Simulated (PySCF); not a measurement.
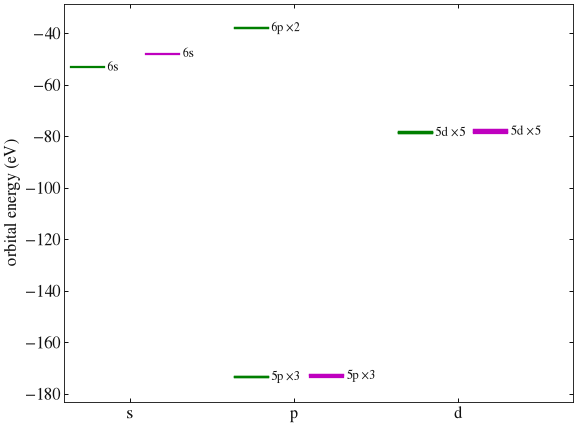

Orbital energies of the mean field, from the top down to −173.6 eV, by angular momentum, α spin at the left of each column and β at the right; ×n counts the orbitals under one label. The highest filled orbital is 6p α at −38.0 eV, the lowest empty one p α at −28.3 eV.

## Atomic calculation, with input and output: At³⁺

- system: At³⁺, configuration 1s2 2s2 2p6 3s2 3p6 3d10 4s2 4p6 4d10 4f14 5s2 5p6 5d10 6s2 6p2, multiplicity 3.
- method: unrestricted HF, jorge-DZP-DKH, spin-free X2C-1e, Gaussian nucleus (PySCF)

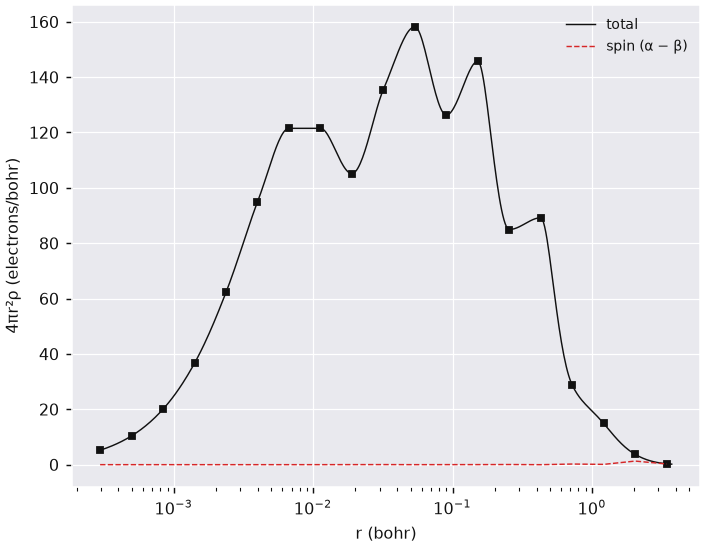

Spherically averaged radial density 4πr²ρ of the mean field and its spin part; markers are the stored points, which are sparse, and the line is a monotone interpolation between them. The largest stored value is 158 electrons/bohr at r = 0.054 bohr. Root-mean-square radii of the shells: 4f 0.446, 5s 0.890, 5p 0.943, 5d 1.19, 6s 2.04, 6p 2.38 bohr.

These pictures come from the run below.

**Input file**
```python
from pyscf import gto, scf, dft, mp, cc
import basis_set_exchange as bse
mol = gto.M(atom="At 0 0 0", charge=3, spin=2, symmetry="D2h",
            basis=gto.basis.parse(bse.get_basis("jorge-DZP-DKH", elements=["At"], fmt="nwchem", header=False)),
            nucmod="G")
mf = scf.UHF(mol).sfx2c1e()
mf.irrep_nelec = {'Ag': (12, 12), 'B1g': (3, 3), 'B2g': (3, 3), 'B3g': (3, 3), 'Au': (1, 1), 'B1u': (7, 6), 'B2u': (7, 6), 'B3u': (6, 6)}
mf.kernel()
```

The script is an equivalent of what the driver set up; the driver started from orbitals of its own, so the log can be shorter than this script's would be, and it computed the properties (radii, ⟨L²⟩, response) afterwards. It held the occupations shell by shell, which the script's counts by irreducible representation don't always enforce.

The run was one of a batch that the task file lists, launched with:
```bash
OMP_NUM_THREADS=1 python <driver script> TASK.json OUT
```

**The program's output (extracts)**
```
damping factor = 0
level_shift factor = 0
DIIS = <class 'pyscf.scf.diis.CDIIS'>
diis_start_cycle = 1
diis_space = 10
diis_damp = 0
SCF conv_tol = 1e-09
SCF conv_tol_grad = None
number electrons alpha = 42  beta = 40
cycle= 1 E= -22849.819592309  delta_E= -0.00129  |g|= 0.00988  |ddm|= 0.0845
cycle= 2 E= -22849.819626477  delta_E= -3.42e-05  |g|= 0.00178  |ddm|= 0.0146
cycle= 3 E= -22849.8196277058  delta_E= -1.23e-06  |g|= 8.13e-05  |ddm|= 0.00326
cycle= 4 E= -22849.81962771  delta_E= -4.26e-09  |g|= 1.44e-05  |ddm|= 0.000244
cycle= 5 E= -22849.8196277101  delta_E= -9.46e-11  |g|= 2.73e-06  |ddm|= 4.84e-05
converged SCF energy = -22849.8196277101  <S^2> = 2.0014035  2S+1 = 3.0009355
```

**Summary**

- outcome: converged
- total energy: −22849.8196 hartree
- ⟨S²⟩: 2.001
- ⟨L²⟩: 2.00
- SCF iterations: 5
- hardware: 1 thread of Intel Xeon, 108 GiB of memory available, shared host

**Notes**

Radii and densities are those of the two-component orbitals, without the picture-change correction, so the innermost s shells come out slightly too small (about 1 % for 1s near Z = 40, more for heavier atoms).

The PySCF run behind this took 0.28 s on one thread of Intel Xeon Platinum 8559C. The machine was shared, so the time is rough. Work shared with other runs, such as the integrals, isn't counted.
